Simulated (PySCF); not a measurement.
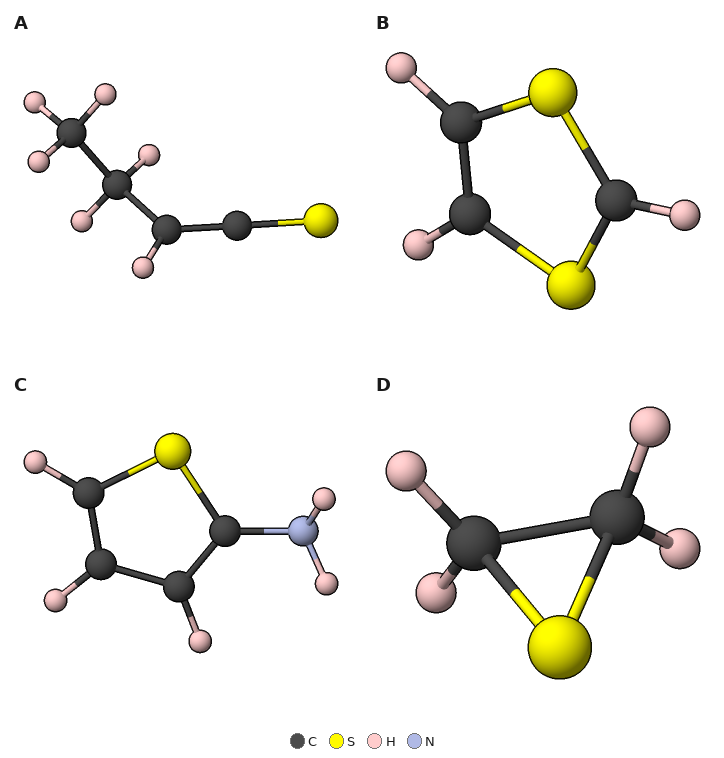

The picture comes from a calculation with PySCF.

Match each picture to its SMILES.
(1) CCC=C=S
(2) C1CS1
(3) Nc1cccs1
(4) c1cs[cH+]s1

Answer. A is (1), B is (4), C is (3), D is (2).

Run times: 4 timed runs behind this (inputs of 7 to 11 atoms) needed 3.2 to 76 s of wall time each, on one thread (processor not recorded).
